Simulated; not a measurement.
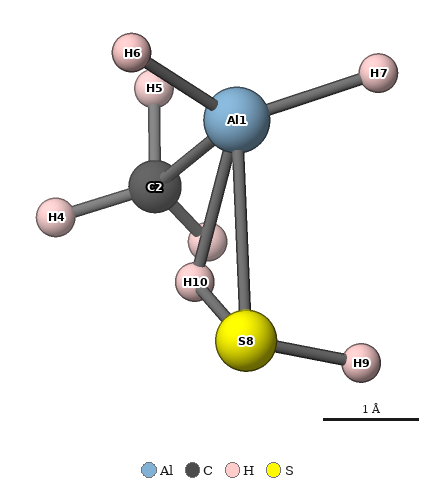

Figure 1. The input geometry (ball-and-stick view, seen at a tilt; atoms are numbered from 1 in the order of the input). Sticks mark near contacts.

**Molecular dynamics of CH₇AlS (part 1 of 4)**

The run: molecular dynamics of CH₇AlS. Method and program: RKS PBE0/6-31G*.

It belongs to a series of runs on one base structure; here: dynamics from the highest image of the converged band. Figures and captions count atoms from 1; the log counts them from 0 in places.

### Input
```yaml
crystal:
  periodic: [false, false, false]
  atoms:
    - { symbol: Al, position_ang: [-0.010155, -0.28489, 0.109654] }
    - { symbol: C, position_ang: [-0.058863, -0.095748, 2.191306] }
    - { symbol: H, position_ang: [-0.912054, -0.412905, 2.80121] }
    - { symbol: H, position_ang: [0.864302, -0.237547, 2.763211] }
    - { symbol: H, position_ang: [-0.177408, 0.997806, 2.08319] }
    - { symbol: H, position_ang: [1.408245, 0.177839, -0.434239] }
    - { symbol: H, position_ang: [-1.433479, 0.043538, -0.519852] }
    - { symbol: S, position_ang: [0.115008, -2.688244, 0.457299] }
    - { symbol: H, position_ang: [-1.220042, -2.86735, 0.483918] }
    - { symbol: H, position_ang: [0.031349, -1.520697, 1.508703] }
basis:
  gaussian: { orbitals: "6-31G*" }
hamiltonian:
  xc: pbe0
md:
  timestep: 0.5
  n_steps: 200
  ensemble: nve
  temperature: 100.0
  initial_velocities: maxwell_boltzmann
  seed: 4132
```

Run on 1 thread of Arm Neoverse V1, 24 GiB of memory available, shared host.

Run as:
```bash
dft run input.yaml --threads 1 --pin off --max-ram 2048MiB --backend cpu --events-out ev --progress --plain --runs-dir out
```

### The program's output
```
Engine: dft, aarch64-unknown-linux-gnu
Functional definition: PBE0
  parameter a = 0.25
  parameter kappa = 0.804
  parameter beta = 0.06672455060314922
  exchange = (1 - a)*pbe_x(kappa = kappa, mu = beta*pi^2/3) + a*exact_x
  correlation = pbe_c(beta = beta)
746 factors; integrals over basis functions are off by at most 7.3e-4 eV
mean field evaluation 1: about -18569.6276 eV, gradient 3.8e1 eV
mean field evaluation 2: about -18568.2039 eV, gradient 4.3e1 eV
mean field evaluation 4: about -18573.1658 eV, gradient 1.5e0 eV
mean field evaluation 8: about -18573.1827 eV, gradient 1.4e-2 eV
mean field -18573.18269993 eV, -682.5518748669 hartree, gradient 7.1e-5 eV, S^2 0.000000; 0 other end points of the search recorded, 0 dependent functions left out
the calculation of the forces begins
reference -18573.18273155 eV, -682.5518760292 hartree; 21, 21 occupied and 46, 46 virtual orbitals, 746 factors
md step     0: t =     0.00 fs  T =   100.0 K  F+E_penalty+E_count = -18573.18269993 eV  E_kin = 0.103408 eV  conserved = -18573.07929193 eV  (23 SCF iters)
these checks for a lower state are left out or cut short: starts, cluster_reference, orbital_swaps, neighbouring_geometries, increment
746 factors; integrals over basis functions are off by at most 7.3e-4 eV
mean field evaluation 16: about -18573.1810 eV, gradient 3.5e-1 eV
mean field -18573.18153755 eV, -682.5518321505 hartree, gradient 1.3e-5 eV, S^2 0.000000; 0 other end points of the search recorded, 0 dependent functions left out
the calculation of the forces begins
reference -18573.18156917 eV, -682.5518333125 hartree; 21, 21 occupied and 46, 46 virtual orbitals, 746 factors
md step     1: t =     0.50 fs  T =    98.9 K  F+E_penalty+E_count = -18573.18153755 eV  E_kin = 0.102261 eV  conserved = -18573.07927704 eV  (23 SCF iters)
[... from here on the SCF iterations and repeated set-up lines of each step are left out, up to the last step ...]
md step     2: t =     1.00 fs  T =    95.5 K  F+E_penalty+E_count = -18573.17800518 eV  E_kin = 0.098771 eV  conserved = -18573.07923385 eV  (22 SCF iters)
md step     3: t =     1.50 fs  T =    90.5 K  F+E_penalty+E_count = -18573.17278409 eV  E_kin = 0.093610 eV  conserved = -18573.07917382 eV  (22 SCF iters)
md step     4: t =     2.00 fs  T =    84.8 K  F+E_penalty+E_count = -18573.16682116 eV  E_kin = 0.087709 eV  conserved = -18573.07911183 eV  (23 SCF iters)
md step     5: t =     2.50 fs  T =    79.3 K  F+E_penalty+E_count = -18573.16109425 eV  E_kin = 0.082032 eV  conserved = -18573.07906194 eV  (23 SCF iters)
md step     6: t =     3.00 fs  T =    74.8 K  F+E_penalty+E_count = -18573.15639288 eV  E_kin = 0.077360 eV  conserved = -18573.07903279 eV  (23 SCF iters)
md step     7: t =     3.50 fs  T =    71.7 K  F+E_penalty+E_count = -18573.15318159 eV  E_kin = 0.074156 eV  conserved = -18573.07902555 eV  (23 SCF iters)
md step     8: t =     4.00 fs  T =    70.2 K  F+E_penalty+E_count = -18573.15158098 eV  E_kin = 0.072547 eV  conserved = -18573.07903416 eV  (23 SCF iters)
md step     9: t =     4.50 fs  T =    70.0 K  F+E_penalty+E_count = -18573.15146176 eV  E_kin = 0.072414 eV  conserved = -18573.07904814 eV  (22 SCF iters)
md step    10: t =     5.00 fs  T =    71.1 K  F+E_penalty+E_count = -18573.15260975 eV  E_kin = 0.073554 eV  conserved = -18573.07905623 eV  (23 SCF iters)
md step    11: t =     5.50 fs  T =    73.4 K  F+E_penalty+E_count = -18573.15490200 eV  E_kin = 0.075852 eV  conserved = -18573.07905004 eV  (23 SCF iters)
md step    12: t =     6.00 fs  T =    76.8 K  F+E_penalty+E_count = -18573.15843611 eV  E_kin = 0.079409 eV  conserved = -18573.07902720 eV  (23 SCF iters)
md step    13: t =     6.50 fs  T =    81.8 K  F+E_penalty+E_count = -18573.16357137 eV  E_kin = 0.084580 eV  conserved = -18573.07899111 eV  (23 SCF iters)
md step    14: t =     7.00 fs  T =    88.9 K  F+E_penalty+E_count = -18573.17087512 eV  E_kin = 0.091926 eV  conserved = -18573.07894959 eV  (23 SCF iters)
md step    15: t =     7.50 fs  T =    98.7 K  F+E_penalty+E_count = -18573.18099878 eV  E_kin = 0.102087 eV  conserved = -18573.07891165 eV  (22 SCF iters)
md step    16: t =     8.00 fs  T =   111.8 K  F+E_penalty+E_count = -18573.19453783 eV  E_kin = 0.115654 eV  conserved = -18573.07888379 eV  (23 SCF iters)
md step    17: t =     8.50 fs  T =   128.7 K  F+E_penalty+E_count = -18573.21193848 eV  E_kin = 0.133073 eV  conserved = -18573.07886583 eV  (28 SCF iters)
md step    18: t =     9.00 fs  T =   149.6 K  F+E_penalty+E_count = -18573.23350154 eV  E_kin = 0.154650 eV  conserved = -18573.07885180 eV  (28 SCF iters)
md step    19: t =     9.50 fs  T =   174.7 K  F+E_penalty+E_count = -18573.25948209 eV  E_kin = 0.180649 eV  conserved = -18573.07883310 eV  (24 SCF iters)
md step    20: t =    10.00 fs  T =   204.5 K  F+E_penalty+E_count = -18573.29023367 eV  E_kin = 0.211429 eV  conserved = -18573.07880516 eV  (28 SCF iters)
md step    21: t =    10.50 fs  T =   239.4 K  F+E_penalty+E_count = -18573.32629845 eV  E_kin = 0.247523 eV  conserved = -18573.07877520 eV  (28 SCF iters)
md step    22: t =    11.00 fs  T =   280.0 K  F+E_penalty+E_count = -18573.36832427 eV  E_kin = 0.289554 eV  conserved = -18573.07877076 eV  (28 SCF iters)
md step    23: t =    11.50 fs  T =   326.7 K  F+E_penalty+E_count = -18573.41668982 eV  E_kin = 0.337844 eV  conserved = -18573.07884574 eV  (27 SCF iters)
md step    24: t =    12.00 fs  T =   378.8 K  F+E_penalty+E_count = -18573.47075500 eV  E_kin = 0.391674 eV  conserved = -18573.07908143 eV  (28 SCF iters)
md step    25: t =    12.50 fs  T =   433.4 K  F+E_penalty+E_count = -18573.52774609 eV  E_kin = 0.448174 eV  conserved = -18573.07957198 eV  (28 SCF iters)
md step    26: t =    13.00 fs  T =   484.6 K  F+E_penalty+E_count = -18573.58153109 eV  E_kin = 0.501156 eV  conserved = -18573.08037557 eV  (27 SCF iters)
md step    27: t =    13.50 fs  T =   522.8 K  F+E_penalty+E_count = -18573.62204954 eV  E_kin = 0.540639 eV  conserved = -18573.08141039 eV  (28 SCF iters)
md step    28: t =    14.00 fs  T =   536.3 K  F+E_penalty+E_count = -18573.63692628 eV  E_kin = 0.554619 eV  conserved = -18573.08230762 eV  (27 SCF iters)
md step    29: t =    14.50 fs  T =   517.2 K  F+E_penalty+E_count = -18573.61719808 eV  E_kin = 0.534820 eV  conserved = -18573.08237832 eV  (27 SCF iters)
md step    30: t =    15.00 fs  T =   470.1 K  F+E_penalty+E_count = -18573.56708303 eV  E_kin = 0.486070 eV  conserved = -18573.08101288 eV  (28 SCF iters)
md step    31: t =    15.50 fs  T =   418.6 K  F+E_penalty+E_count = -18573.51146380 eV  E_kin = 0.432884 eV  conserved = -18573.07857974 eV  (28 SCF iters)
md step    32: t =    16.00 fs  T =   398.3 K  F+E_penalty+E_count = -18573.48870375 eV  E_kin = 0.411866 eV  conserved = -18573.07683809 eV  (27 SCF iters)
md step    33: t =    16.50 fs  T =   432.7 K  F+E_penalty+E_count = -18573.52489015 eV  E_kin = 0.447433 eV  conserved = -18573.07745718 eV  (27 SCF iters)
md step    34: t =    17.00 fs  T =   513.3 K  F+E_penalty+E_count = -18573.61076872 eV  E_kin = 0.530780 eV  conserved = -18573.07998886 eV  (28 SCF iters)
md step    35: t =    17.50 fs  T =   605.1 K  F+E_penalty+E_count = -18573.70812559 eV  E_kin = 0.625738 eV  conserved = -18573.08238735 eV  (28 SCF iters)
md step    36: t =    18.00 fs  T =   672.6 K  F+E_penalty+E_count = -18573.77876258 eV  E_kin = 0.695502 eV  conserved = -18573.08326027 eV  (27 SCF iters)
md step    37: t =    18.50 fs  T =   699.2 K  F+E_penalty+E_count = -18573.80576772 eV  E_kin = 0.723075 eV  conserved = -18573.08269273 eV  (25 SCF iters)
md step    38: t =    19.00 fs  T =   689.2 K  F+E_penalty+E_count = -18573.79411094 eV  E_kin = 0.712649 eV  conserved = -18573.08146201 eV  (28 SCF iters)
md step    39: t =    19.50 fs  T =   657.5 K  F+E_penalty+E_count = -18573.76009352 eV  E_kin = 0.679862 eV  conserved = -18573.08023114 eV  (28 SCF iters)
md step    40: t =    20.00 fs  T =   620.9 K  F+E_penalty+E_count = -18573.72137786 eV  E_kin = 0.642070 eV  conserved = -18573.07930763 eV  (28 SCF iters)
md step    41: t =    20.50 fs  T =   592.9 K  F+E_penalty+E_count = -18573.69183659 eV  E_kin = 0.613099 eV  conserved = -18573.07873807 eV  (27 SCF iters)
md step    42: t =    21.00 fs  T =   582.0 K  F+E_penalty+E_count = -18573.68033153 eV  E_kin = 0.601876 eV  conserved = -18573.07845564 eV  (28 SCF iters)
md step    43: t =    21.50 fs  T =   592.8 K  F+E_penalty+E_count = -18573.69138181 eV  E_kin = 0.613006 eV  conserved = -18573.07837618 eV  (28 SCF iters)
md step    44: t =    22.00 fs  T =   626.5 K  F+E_penalty+E_count = -18573.72625882 eV  E_kin = 0.647817 eV  conserved = -18573.07844202 eV  (28 SCF iters)
md step    45: t =    22.50 fs  T =   681.9 K  F+E_penalty+E_count = -18573.78379556 eV  E_kin = 0.705162 eV  conserved = -18573.07863347 eV  (28 SCF iters)
md step    46: t =    23.00 fs  T =   756.0 K  F+E_penalty+E_count = -18573.86069351 eV  E_kin = 0.781729 eV  conserved = -18573.07896483 eV  (28 SCF iters)
md step    47: t =    23.50 fs  T =   843.2 K  F+E_penalty+E_count = -18573.95136836 eV  E_kin = 0.871896 eV  conserved = -18573.07947205 eV  (28 SCF iters)
md step    48: t =    24.00 fs  T =   935.5 K  F+E_penalty+E_count = -18574.04753014 eV  E_kin = 0.967345 eV  conserved = -18573.08018545 eV  (28 SCF iters)
md step    49: t =    24.50 fs  T =  1022.0 K  F+E_penalty+E_count = -18574.13791357 eV  E_kin = 1.056833 eV  conserved = -18573.08108018 eV  (28 SCF iters)
md step    50: t =    25.00 fs  T =  1089.8 K  F+E_penalty+E_count = -18574.20891101 eV  E_kin = 1.126909 eV  conserved = -18573.08200201 eV  (26 SCF iters)
md step    51: t =    25.50 fs  T =  1126.2 K  F+E_penalty+E_count = -18574.24717556 eV  E_kin = 1.164577 eV  conserved = -18573.08259904 eV  (26 SCF iters)
md step    52: t =    26.00 fs  T =  1124.3 K  F+E_penalty+E_count = -18574.24500976 eV  E_kin = 1.162630 eV  conserved = -18573.08238015 eV  (26 SCF iters)
md step    53: t =    26.50 fs  T =  1089.2 K  F+E_penalty+E_count = -18574.20737689 eV  E_kin = 1.126328 eV  conserved = -18573.08104892 eV  (27 SCF iters)
md step    54: t =    27.00 fs  T =  1041.0 K  F+E_penalty+E_count = -18574.15548934 eV  E_kin = 1.076467 eV  conserved = -18573.07902254 eV  (28 SCF iters)
md step    55: t =    27.50 fs  T =  1008.1 K  F+E_penalty+E_count = -18574.11993696 eV  E_kin = 1.042435 eV  conserved = -18573.07750212 eV  (28 SCF iters)
md step    56: t =    28.00 fs  T =  1011.2 K  F+E_penalty+E_count = -18574.12322251 eV  E_kin = 1.045687 eV  conserved = -18573.07753592 eV  (24 SCF iters)
md step    57: t =    28.50 fs  T =  1050.2 K  F+E_penalty+E_count = -18574.16497070 eV  E_kin = 1.086025 eV  conserved = -18573.07894617 eV  (27 SCF iters)
md step    58: t =    29.00 fs  T =  1106.0 K  F+E_penalty+E_count = -18574.22425579 eV  E_kin = 1.143674 eV  conserved = -18573.08058194 eV  (28 SCF iters)
md step    59: t =    29.50 fs  T =  1155.0 K  F+E_penalty+E_count = -18574.27584307 eV  E_kin = 1.194347 eV  conserved = -18573.08149650 eV  (27 SCF iters)
md step    60: t =    30.00 fs  T =  1182.6 K  F+E_penalty+E_count = -18574.30439848 eV  E_kin = 1.222875 eV  conserved = -18573.08152392 eV  (27 SCF iters)
md step    61: t =    30.50 fs  T =  1186.5 K  F+E_penalty+E_count = -18574.30788240 eV  E_kin = 1.226890 eV  conserved = -18573.08099258 eV  (28 SCF iters)
md step    62: t =    31.00 fs  T =  1173.1 K  F+E_penalty+E_count = -18574.29332048 eV  E_kin = 1.213039 eV  conserved = -18573.08028179 eV  (27 SCF iters)
md step    63: t =    31.50 fs  T =  1152.3 K  F+E_penalty+E_count = -18574.27121236 eV  E_kin = 1.191587 eV  conserved = -18573.07962551 eV  (28 SCF iters)
md step    64: t =    32.00 fs  T =  1134.0 K  F+E_penalty+E_count = -18574.25175188 eV  E_kin = 1.172628 eV  conserved = -18573.07912374 eV  (28 SCF iters)
md step    65: t =    32.50 fs  T =  1125.8 K  F+E_penalty+E_count = -18574.24301092 eV  E_kin = 1.164202 eV  conserved = -18573.07880851 eV  (28 SCF iters)
md step    66: t =    33.00 fs  T =  1132.9 K  F+E_penalty+E_count = -18574.25021288 eV  E_kin = 1.171516 eV  conserved = -18573.07869665 eV  (28 SCF iters)
md step    67: t =    33.50 fs  T =  1157.1 K  F+E_penalty+E_count = -18574.27533977 eV  E_kin = 1.196528 eV  conserved = -18573.07881227 eV  (28 SCF iters)
md step    68: t =    34.00 fs  T =  1196.8 K  F+E_penalty+E_count = -18574.31672592 eV  E_kin = 1.237542 eV  conserved = -18573.07918436 eV  (28 SCF iters)
md step    69: t =    34.50 fs  T =  1246.4 K  F+E_penalty+E_count = -18574.36866084 eV  E_kin = 1.288831 eV  conserved = -18573.07982964 eV  (27 SCF iters)
md step    70: t =    35.00 fs  T =  1296.4 K  F+E_penalty+E_count = -18574.42132941 eV  E_kin = 1.340629 eV  conserved = -18573.08070085 eV  (27 SCF iters)
md step    71: t =    35.50 fs  T =  1334.7 K  F+E_penalty+E_count = -18574.46181686 eV  E_kin = 1.380197 eV  conserved = -18573.08161999 eV  (27 SCF iters)
md step    72: t =    36.00 fs  T =  1349.0 K  F+E_penalty+E_count = -18574.47716083 eV  E_kin = 1.394940 eV  conserved = -18573.08222133 eV  (28 SCF iters)
md step    73: t =    36.50 fs  T =  1332.6 K  F+E_penalty+E_count = -18574.46007231 eV  E_kin = 1.378049 eV  conserved = -18573.08202380 eV  (28 SCF iters)
md step    74: t =    37.00 fs  T =  1291.1 K  F+E_penalty+E_count = -18574.41587647 eV  E_kin = 1.335107 eV  conserved = -18573.08076906 eV  (26 SCF iters)
md step    75: t =    37.50 fs  T =  1244.2 K  F+E_penalty+E_count = -18574.36547475 eV  E_kin = 1.286562 eV  conserved = -18573.07891306 eV  (27 SCF iters)
md step    76: t =    38.00 fs  T =  1218.5 K  F+E_penalty+E_count = -18574.33764147 eV  E_kin = 1.259996 eV  conserved = -18573.07764575 eV  (27 SCF iters)
md step    77: t =    38.50 fs  T =  1231.5 K  F+E_penalty+E_count = -18574.35141739 eV  E_kin = 1.273499 eV  conserved = -18573.07791883 eV  (27 SCF iters)
md step    78: t =    39.00 fs  T =  1279.5 K  F+E_penalty+E_count = -18574.40253204 eV  E_kin = 1.323092 eV  conserved = -18573.07943971 eV  (27 SCF iters)
md step    79: t =    39.50 fs  T =  1340.8 K  F+E_penalty+E_count = -18574.46753927 eV  E_kin = 1.386515 eV  conserved = -18573.08102419 eV  (26 SCF iters)
md step    80: t =    40.00 fs  T =  1391.7 K  F+E_penalty+E_count = -18574.52090734 eV  E_kin = 1.439113 eV  conserved = -18573.08179443 eV  (26 SCF iters)
md step    81: t =    40.50 fs  T =  1418.5 K  F+E_penalty+E_count = -18574.54853112 eV  E_kin = 1.466841 eV  conserved = -18573.08169054 eV  (26 SCF iters)
md step    82: t =    41.00 fs  T =  1420.2 K  F+E_penalty+E_count = -18574.54967994 eV  E_kin = 1.468569 eV  conserved = -18573.08111067 eV  (26 SCF iters)
md step    83: t =    41.50 fs  T =  1403.4 K  F+E_penalty+E_count = -18574.53168907 eV  E_kin = 1.451248 eV  conserved = -18573.08044142 eV  (27 SCF iters)
md step    84: t =    42.00 fs  T =  1377.3 K  F+E_penalty+E_count = -18574.50415993 eV  E_kin = 1.424283 eV  conserved = -18573.07987728 eV  (28 SCF iters)
md step    85: t =    42.50 fs  T =  1350.2 K  F+E_penalty+E_count = -18574.47569367 eV  E_kin = 1.396232 eV  conserved = -18573.07946137 eV  (27 SCF iters)
md step    86: t =    43.00 fs  T =  1328.4 K  F+E_penalty+E_count = -18574.45288563 eV  E_kin = 1.373708 eV  conserved = -18573.07917805 eV  (28 SCF iters)
md step    87: t =    43.50 fs  T =  1316.4 K  F+E_penalty+E_count = -18574.44031618 eV  E_kin = 1.361301 eV  conserved = -18573.07901544 eV  (28 SCF iters)
md step    88: t =    44.00 fs  T =  1316.7 K  F+E_penalty+E_count = -18574.44059801 eV  E_kin = 1.361610 eV  conserved = -18573.07898831 eV  (27 SCF iters)
md step    89: t =    44.50 fs  T =  1329.7 K  F+E_penalty+E_count = -18574.45410969 eV  E_kin = 1.374977 eV  conserved = -18573.07913317 eV  (28 SCF iters)
md step    90: t =    45.00 fs  T =  1352.9 K  F+E_penalty+E_count = -18574.47846528 eV  E_kin = 1.398979 eV  conserved = -18573.07948628 eV  (28 SCF iters)
md step    91: t =    45.50 fs  T =  1380.9 K  F+E_penalty+E_count = -18574.50805310 eV  E_kin = 1.428006 eV  conserved = -18573.08004716 eV  (28 SCF iters)
md step    92: t =    46.00 fs  T =  1405.6 K  F+E_penalty+E_count = -18574.53421404 eV  E_kin = 1.453488 eV  conserved = -18573.08072624 eV  (27 SCF iters)
md step    93: t =    46.50 fs  T =  1417.2 K  F+E_penalty+E_count = -18574.54681219 eV  E_kin = 1.465512 eV  conserved = -18573.08130002 eV  (27 SCF iters)
md step    94: t =    47.00 fs  T =  1408.3 K  F+E_penalty+E_count = -18574.53777041 eV  E_kin = 1.456339 eV  conserved = -18573.08143116 eV  (24 SCF iters)
md step    95: t =    47.50 fs  T =  1378.3 K  F+E_penalty+E_count = -18574.50606732 eV  E_kin = 1.425224 eV  conserved = -18573.08084316 eV  (27 SCF iters)
md step    96: t =    48.00 fs  T =  1336.3 K  F+E_penalty+E_count = -18574.46145946 eV  E_kin = 1.381822 eV  conserved = -18573.07963774 eV  (27 SCF iters)
md step    97: t =    48.50 fs  T =  1299.7 K  F+E_penalty+E_count = -18574.42245515 eV  E_kin = 1.343995 eV  conserved = -18573.07846000 eV  (27 SCF iters)
md step    98: t =    49.00 fs  T =  1284.8 K  F+E_penalty+E_count = -18574.40667062 eV  E_kin = 1.328564 eV  conserved = -18573.07810619 eV  (27 SCF iters)
md step    99: t =    49.50 fs  T =  1296.5 K  F+E_penalty+E_count = -18574.41944240 eV  E_kin = 1.340660 eV  conserved = -18573.07878218 eV  (27 SCF iters)
md step   100: t =    50.00 fs  T =  1325.8 K  F+E_penalty+E_count = -18574.45087733 eV  E_kin = 1.370969 eV  conserved = -18573.07990845 eV  (27 SCF iters)
md step   101: t =    50.50 fs  T =  1357.0 K  F+E_penalty+E_count = -18574.48398097 eV  E_kin = 1.403246 eV  conserved = -18573.08073509 eV  (27 SCF iters)
md step   102: t =    51.00 fs  T =  1377.7 K  F+E_penalty+E_count = -18574.50556875 eV  E_kin = 1.424617 eV  conserved = -18573.08095148 eV  (26 SCF iters)
md step   103: t =    51.50 fs  T =  1383.4 K  F+E_penalty+E_count = -18574.51129340 eV  E_kin = 1.430585 eV  conserved = -18573.08070826 eV  (27 SCF iters)
md step   104: t =    52.00 fs  T =  1376.7 K  F+E_penalty+E_count = -18574.50394217 eV  E_kin = 1.423638 eV  conserved = -18573.08030419 eV  (27 SCF iters)
md step   105: t =    52.50 fs  T =  1362.8 K  F+E_penalty+E_count = -18574.48920225 eV  E_kin = 1.409254 eV  conserved = -18573.07994811 eV  (28 SCF iters)
md step   106: t =    53.00 fs  T =  1346.8 K  F+E_penalty+E_count = -18574.47245352 eV  E_kin = 1.392747 eV  conserved = -18573.07970614 eV  (27 SCF iters)
```

Timing: the PBE0/6-31G* dynamics run behind this (10 atoms in its input) took 10 min of wall time on one thread of Arm Neoverse V1. The machine was shared, and the program was a development build.
